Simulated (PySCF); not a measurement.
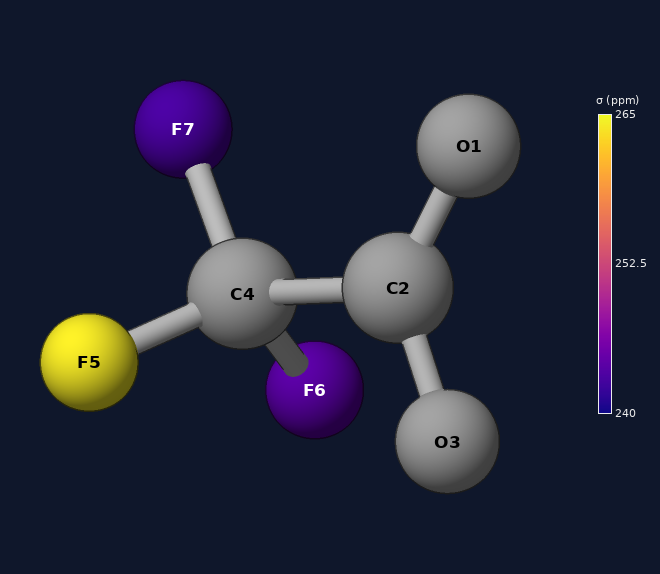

Atoms are coloured by their isotropic NMR shieldings (F only, the others grey). State: charge −1, singlet. Geometry: a frame of a GFN2-xTB molecular-dynamics simulation, not a minimum. Properties computed with GIAO PBE0/pcSseg-1 NMR shielding, non-relativistic, gas phase (PySCF 2.14.0).

List the isotropic NMR shieldings of the F atoms.

| atom | σ (ppm) |
| --- | --- |
| F5 | 264.1 |
| F6 | 244.0 |
| F7 | 243.1 |

The PBE0/pcSseg-1 NMR shielding run behind this (7 atoms in its input) needed 17 s of wall time on one thread (processor not recorded).
